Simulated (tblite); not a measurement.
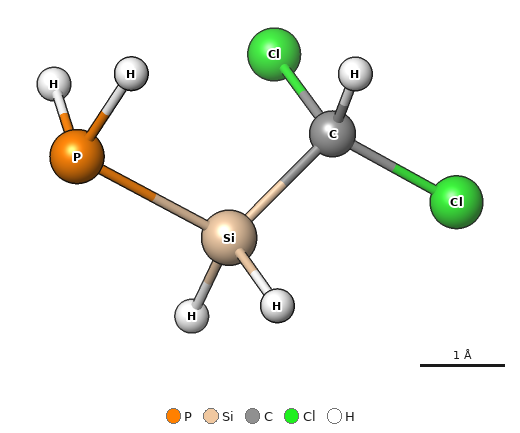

Fig. 1: The starting structure (ball-and-stick view, seen at a tilt). Bond lengths as drawn: C–Cl 1.77 to 1.80 Å, C–H 1.10 Å, C–Si 1.84 Å, H–P 1.41 to 1.42 Å, H–Si 1.48 to 1.50 Å and P–Si 2.22 Å.

CH5Cl2PSi: geometry relaxation

- system: CH5Cl2PSi
- method: GFN2-xTB geometry optimisation, gas phase (tblite 0.8.0)

Input file
```
{"job": {"xc": "GFN2-xTB", "basis": "xTB", "kind": "relax"}, "charge": 0, "multiplicity": 1}
P     -2.083700    -0.497400    -0.042300
Si     0.075400    -0.859800    -0.436400
C      1.101400     0.628300    -0.078900
Cl     0.648300     1.957800    -1.201000
Cl     2.818300     0.245000    -0.267100
H     -2.209600     0.693000    -0.804300
H     -1.951500     0.164900     1.199300
H      0.458900    -1.983300     0.478700
H      0.202800    -1.342300    -1.830500
H      0.948500     0.998500     0.942100
```

The first line tells a small driver script what to run in tblite; the rest is the geometry in Å.

Machine: 1 CPU thread, shared host.

Launched with:
```bash
OMP_NUM_THREADS=1 python <driver script> task.json out
```

Output
```
step      E/eV     max force
  0    -490.22456    2.452
  1    -490.32024    0.912
  2    -490.34838    0.366
  3    -490.36155    0.377
  4    -490.37558    0.340
  5    -490.38322    0.219
  6    -490.38544    0.115
  7    -490.38621    0.081
  8    -490.38665    0.079
  9    -490.38724    0.068
 10    -490.38789    0.098
 11    -490.38856    0.096
 12    -490.38908    0.058
 13    -490.38941    0.043
 14    -490.38964    0.038
 15    -490.38964    0.038
 16    -490.38975    0.035
 17    -490.38996    0.026
 18    -490.39001    0.025
 19    -490.39013    0.018
 20    -490.39016    0.018
 21    -490.39019    0.014
 22    -490.39023    0.021
 23    -490.39029    0.026
 24    -490.39035    0.024
 25    -490.39038    0.016
 26    -490.39040    0.012
 27    -490.39041    0.014
 28    -490.39043    0.015
 29    -490.39044    0.010
 30    -490.39045    0.007
 31    -490.39045    0.005
 32    -490.39045    0.006
 33    -490.39046    0.008
 34    -490.39046    0.007
 35    -490.39047    0.007
 36    -490.39047    0.007
 37    -490.39048    0.006
 38    -490.39048    0.007
 39    -490.39049    0.007
 40    -490.39049    0.006
 41    -490.39049    0.006
 42    -490.39050    0.008
 43    -490.39050    0.006
 44    -490.39051    0.006
 45    -490.39051    0.005
 46    -490.39051    0.008
 47    -490.39052    0.012
 48    -490.39053    0.011
 49    -490.39054    0.006
 50    -490.39054    0.006
 51    -490.39055    0.006
 52    -490.39055    0.009
 53    -490.39056    0.009
 54    -490.39056    0.006
 55    -490.39057    0.005
 56    -490.39057    0.007
 57    -490.39057    0.010
 58    -490.39058    0.010
 59    -490.39058    0.007
 60    -490.39059    0.004
```

Trajectory as extended XYZ (Å, eV, eV/Å), 12 frames, from step=0 to step=60
```
10
Properties=species:S:1:pos:R:3:forces:R:3 step=0 energy=-490.22456
P    -2.0837   -0.4974   -0.0423   -0.4110   0.5770   0.0300
Si    0.0754   -0.8598   -0.4364   -1.0200  -2.1980  -0.3760
C     1.1014    0.6283   -0.0789    0.7290   1.3010   0.3370
Cl    0.6483    1.9578   -1.2010    0.0910  -0.1320   0.1920
Cl    2.8183    0.2450   -0.2671    0.1360   0.0920   0.0390
H    -2.2096    0.6930   -0.8043    0.1120  -0.4510   0.4530
H    -1.9515    0.1649    1.1993    0.0390  -0.0980  -0.4980
H     0.4589   -1.9833    0.4787    0.0280   0.4920  -0.2650
H     0.2028   -1.3423   -1.8305    0.1050   0.2930   0.3100
H     0.9485    0.9985    0.9421    0.1900   0.1230  -0.2220
10
Properties=species:S:1:pos:R:3:forces:R:3 step=5 energy=-490.38322
P    -2.1462   -0.4935   -0.0411   -0.0790  -0.1500  -0.0260
Si    0.0106   -0.9413   -0.4426    0.0530   0.2100   0.0310
C     1.1037    0.6337   -0.0786   -0.0210  -0.1120   0.0460
Cl    0.6591    1.9543   -1.1849   -0.0030  -0.0550  -0.0020
Cl    2.8381    0.2620   -0.2613   -0.1360   0.0120   0.0030
H    -2.1922    0.6788   -0.7675    0.0270   0.0870  -0.0270
H    -1.9385    0.1706    1.1561    0.0420   0.0430   0.0210
H     0.4778   -1.9683    0.4818    0.0520  -0.0460   0.0600
H     0.2198   -1.3198   -1.8353    0.0220   0.0550  -0.0140
H     0.9767    1.0281    0.9331    0.0420  -0.0450  -0.0910
10
Properties=species:S:1:pos:R:3:forces:R:3 step=10 energy=-490.38789
P    -2.1545   -0.4994   -0.0445    0.0280   0.0070  -0.0010
Si    0.0105   -0.9327   -0.4363   -0.0530  -0.0400   0.0010
C     1.1011    0.6266   -0.0769   -0.0440   0.0160   0.0180
Cl    0.6558    1.9429   -1.1874   -0.0350   0.0040  -0.0360
Cl    2.8235    0.2583   -0.2628    0.0760  -0.0560  -0.0270
H    -2.1876    0.6817   -0.7658    0.0040   0.0050  -0.0130
H    -1.9329    0.1716    1.1503   -0.0020  -0.0070   0.0010
H     0.4855   -1.9653    0.4849    0.0190   0.0050   0.0130
H     0.2255   -1.3028   -1.8313    0.0200   0.0440  -0.0040
H     0.9821    1.0238    0.9295   -0.0140   0.0210   0.0480
10
Properties=species:S:1:pos:R:3:forces:R:3 step=16 energy=-490.38975
P    -2.1570   -0.4992   -0.0473   -0.0070   0.0090   0.0050
Si    0.0053   -0.9347   -0.4307    0.0230  -0.0040  -0.0050
C     1.0955    0.6257   -0.0729    0.0140  -0.0040   0.0100
Cl    0.6463    1.9317   -1.1944   -0.0060  -0.0110   0.0170
Cl    2.8198    0.2442   -0.2694   -0.0230  -0.0110  -0.0080
H    -2.1831    0.6832   -0.7674    0.0040  -0.0010  -0.0140
H    -1.9297    0.1699    1.1467   -0.0150  -0.0010   0.0200
H     0.4945   -1.9613    0.4890   -0.0010  -0.0150   0.0090
H     0.2339   -1.2798   -1.8287    0.0080   0.0040  -0.0230
H     0.9836    1.0249    0.9347    0.0030   0.0330  -0.0110
10
Properties=species:S:1:pos:R:3:forces:R:3 step=21 energy=-490.39019
P    -2.1553   -0.4978   -0.0464   -0.0080  -0.0040  -0.0020
Si    0.0074   -0.9367   -0.4313    0.0060   0.0090   0.0080
C     1.0954    0.6253   -0.0704    0.0050   0.0050  -0.0010
Cl    0.6437    1.9300   -1.1925   -0.0050  -0.0060  -0.0060
Cl    2.8178    0.2401   -0.2719   -0.0140  -0.0030  -0.0020
H    -2.1814    0.6829   -0.7702    0.0080  -0.0030   0.0050
H    -1.9340    0.1698    1.1504   -0.0030   0.0010  -0.0060
H     0.4939   -1.9645    0.4897   -0.0020  -0.0050  -0.0060
H     0.2364   -1.2774   -1.8319    0.0040   0.0090   0.0100
H     0.9852    1.0329    0.9341    0.0080  -0.0050   0.0000
10
Properties=species:S:1:pos:R:3:forces:R:3 step=27 energy=-490.39041
P    -2.1561   -0.4990   -0.0470   -0.0020   0.0020  -0.0030
Si    0.0081   -0.9349   -0.4274   -0.0100  -0.0100   0.0020
C     1.0950    0.6269   -0.0686   -0.0020  -0.0020   0.0010
Cl    0.6392    1.9267   -1.1948    0.0030  -0.0020   0.0010
Cl    2.8140    0.2352   -0.2757    0.0110   0.0030  -0.0070
H    -2.1764    0.6818   -0.7702   -0.0020   0.0000  -0.0020
H    -1.9393    0.1700    1.1497   -0.0020  -0.0030   0.0000
H     0.4930   -1.9691    0.4871    0.0030   0.0020   0.0010
H     0.2407   -1.2702   -1.8286    0.0000   0.0060   0.0050
H     0.9905    1.0372    0.9351    0.0000   0.0020   0.0020
10
Properties=species:S:1:pos:R:3:forces:R:3 step=32 energy=-490.39045
P    -2.1575   -0.4990   -0.0478    0.0010  -0.0010  -0.0010
Si    0.0068   -0.9356   -0.4256    0.0040   0.0050   0.0010
C     1.0953    0.6264   -0.0679    0.0020  -0.0020   0.0000
Cl    0.6390    1.9252   -1.1949   -0.0010  -0.0010   0.0010
Cl    2.8146    0.2352   -0.2782   -0.0020   0.0010  -0.0010
H    -2.1758    0.6820   -0.7708   -0.0020   0.0020  -0.0020
H    -1.9410    0.1692    1.1494   -0.0030  -0.0010   0.0000
H     0.4936   -1.9699    0.4872    0.0000  -0.0010   0.0040
H     0.2417   -1.2672   -1.8271   -0.0020  -0.0010  -0.0020
H     0.9920    1.0383    0.9354    0.0030  -0.0030  -0.0010
10
Properties=species:S:1:pos:R:3:forces:R:3 step=38 energy=-490.39048
P    -2.1576   -0.4989   -0.0496    0.0000  -0.0010  -0.0010
Si    0.0076   -0.9350   -0.4243   -0.0010  -0.0050  -0.0020
C     1.0969    0.6260   -0.0677    0.0010   0.0020  -0.0010
Cl    0.6381    1.9242   -1.1945    0.0000   0.0010   0.0040
Cl    2.8159    0.2359   -0.2806    0.0020  -0.0010  -0.0010
H    -2.1770    0.6829   -0.7717    0.0020  -0.0020   0.0030
H    -1.9447    0.1676    1.1492   -0.0020   0.0000  -0.0020
H     0.4939   -1.9694    0.4896   -0.0030   0.0050  -0.0030
H     0.2408   -1.2656   -1.8266    0.0000  -0.0030   0.0040
H     0.9950    1.0371    0.9359    0.0020   0.0030   0.0000
10
Properties=species:S:1:pos:R:3:forces:R:3 step=43 energy=-490.39050
P    -2.1580   -0.4998   -0.0514   -0.0020   0.0000   0.0010
Si    0.0078   -0.9344   -0.4237   -0.0010   0.0060   0.0020
C     1.0986    0.6260   -0.0675   -0.0020  -0.0010   0.0010
Cl    0.6369    1.9243   -1.1927    0.0030   0.0040   0.0000
Cl    2.8174    0.2357   -0.2835   -0.0030   0.0010  -0.0020
H    -2.1769    0.6829   -0.7714    0.0000   0.0010  -0.0030
H    -1.9490    0.1663    1.1481    0.0010  -0.0020   0.0020
H     0.4930   -1.9678    0.4909    0.0010  -0.0040   0.0030
H     0.2403   -1.2659   -1.8255    0.0020  -0.0030  -0.0020
H     0.9987    1.0373    0.9363    0.0020  -0.0010   0.0000
10
Properties=species:S:1:pos:R:3:forces:R:3 step=49 energy=-490.39054
P    -2.1597   -0.5005   -0.0546    0.0020   0.0010  -0.0020
Si    0.0074   -0.9328   -0.4220    0.0030  -0.0050   0.0000
C     1.1001    0.6270   -0.0676    0.0010   0.0010  -0.0020
Cl    0.6374    1.9283   -1.1892   -0.0020   0.0010   0.0030
Cl    2.8179    0.2357   -0.2905   -0.0010  -0.0040  -0.0030
H    -2.1767    0.6834   -0.7728   -0.0010   0.0010   0.0020
H    -1.9554    0.1621    1.1478    0.0010   0.0000  -0.0020
H     0.4915   -1.9659    0.4943   -0.0010   0.0040   0.0000
H     0.2408   -1.2691   -1.8231    0.0020   0.0020   0.0050
H     1.0056    1.0366    0.9374   -0.0060  -0.0010  -0.0010
10
Properties=species:S:1:pos:R:3:forces:R:3 step=54 energy=-490.39056
P    -2.1599   -0.5009   -0.0574   -0.0010   0.0000   0.0000
Si    0.0079   -0.9323   -0.4205   -0.0030   0.0020  -0.0010
C     1.1010    0.6276   -0.0681   -0.0030  -0.0020   0.0010
Cl    0.6369    1.9315   -1.1859   -0.0020   0.0000  -0.0010
Cl    2.8176    0.2337   -0.2965   -0.0020   0.0010   0.0010
H    -2.1767    0.6845   -0.7731    0.0010   0.0020   0.0010
H    -1.9591    0.1594    1.1467    0.0020   0.0000  -0.0010
H     0.4907   -1.9640    0.4972    0.0030   0.0000   0.0050
H     0.2423   -1.2706   -1.8204    0.0030  -0.0010  -0.0050
H     1.0081    1.0357    0.9376    0.0030  -0.0010   0.0000
10
Properties=species:S:1:pos:R:3:forces:R:3 step=60 energy=-490.39059
P    -2.1610   -0.5010   -0.0605    0.0000   0.0020   0.0000
Si    0.0075   -0.9324   -0.4200    0.0010   0.0010   0.0000
C     1.1008    0.6276   -0.0685    0.0010   0.0000   0.0010
Cl    0.6351    1.9342   -1.1825   -0.0020  -0.0030   0.0010
Cl    2.8162    0.2321   -0.3025    0.0010   0.0010  -0.0010
H    -2.1763    0.6865   -0.7727    0.0020   0.0010  -0.0020
H    -1.9618    0.1568    1.1452    0.0010  -0.0010   0.0020
H     0.4906   -1.9609    0.5020   -0.0020   0.0020  -0.0020
H     0.2455   -1.2723   -1.8192    0.0000  -0.0010   0.0020
H     1.0123    1.0339    0.9383   -0.0020  -0.0010   0.0010
```

Results in brief

```tsv
quantity	value
outcome	converged
total energy	−490.3906 eV
peak memory	0.18 GiB
```

Time and hardware: the GFN2-xTB geometry optimisation behind this (10 atoms in its input) needed 0.27 s (wall time) on one thread of Intel Xeon 6975P-C. The machine was shared with other jobs, which can slow a run.
